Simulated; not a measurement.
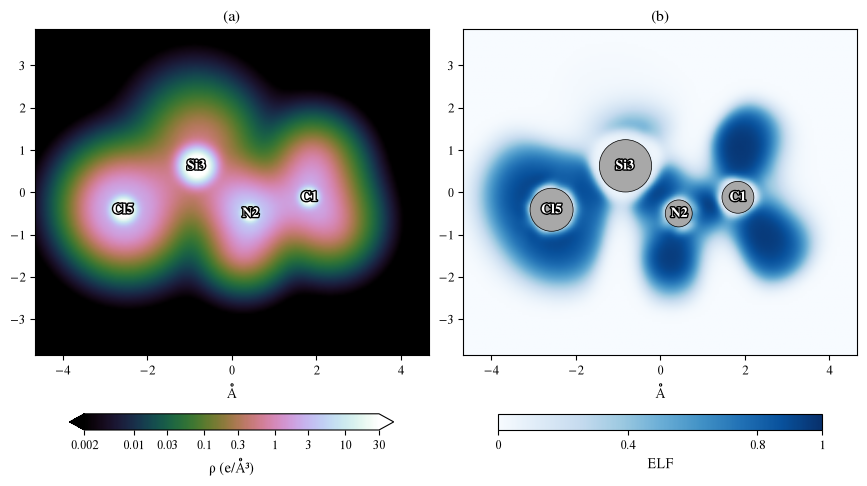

Figure. CH₅Cl₂NSi (SMILES CN[SiH](Cl)Cl). (a) electron density; (b) ELF on the plane of atoms C1, N2 and Si3. Grey discs cover the atomic cores in the ELF map.

Geometry: PBE0-D4/def2-TZVP.

The calculation used RKS PBE0-D4/def2-TZVPP.

```json
{"atom": "C", "x (Å)": "-0.5594", "y (Å)": "-1.1285", "z (Å)": "0.7132"}
{"atom": "N", "x (Å)": "-0.1171", "y (Å)": "0.2475", "z (Å)": "0.5916"}
{"atom": "Si", "x (Å)": "0.6940", "y (Å)": "0.8360", "z (Å)": "-0.7679"}
{"atom": "Cl", "x (Å)": "-0.4347", "y (Å)": "0.8478", "z (Å)": "-2.4893"}
{"atom": "Cl", "x (Å)": "1.2429", "y (Å)": "2.7610", "z (Å)": "-0.3672"}
{"atom": "H", "x (Å)": "-1.5743", "y (Å)": "-1.2878", "z (Å)": "0.3324"}
{"atom": "H", "x (Å)": "0.1110", "y (Å)": "-1.7805", "z (Å)": "0.1474"}
{"atom": "H", "x (Å)": "-0.5224", "y (Å)": "-1.4544", "z (Å)": "1.7556"}
{"atom": "H", "x (Å)": "-0.6281", "y (Å)": "0.9033", "z (Å)": "1.1615"}
{"atom": "H", "x (Å)": "1.8714", "y (Å)": "0.0044", "z (Å)": "-1.0745"}
```

**What does the map show?**

The section cuts through C, N, Si and Cl sites.
C–N (1.45 Å): ρ is about 1.9 e/Å³ halfway; the ELF peaks at about 0.95 between the atoms; a shared electron pair.
Si–N (1.69 Å): ρ at the midpoint is about 1.2 e/Å³; the ELF peaks at about 0.90 between the atoms (a shared but strongly polarised pair).
Si–Cl (2.04 Å): ρ at the midpoint is about 0.94 e/Å³; the ELF peaks at about 0.90 between the atoms: a shared but strongly polarised pair.
The ELF also peaks beside Cl5, away from the bonds: lone-pair regions.

Time and hardware: the PBE0-D4/def2-TZVPP single point behind this (10 atoms in its input) took 2.9 s of wall time on 4 threads of Intel Xeon Platinum 8488C. The command was `dft run in.yaml --threads 4 --pin off --events-out ev --progress --plain --max-ram 10444MiB`. The host was shared, so the time is rough. The program was a development build.
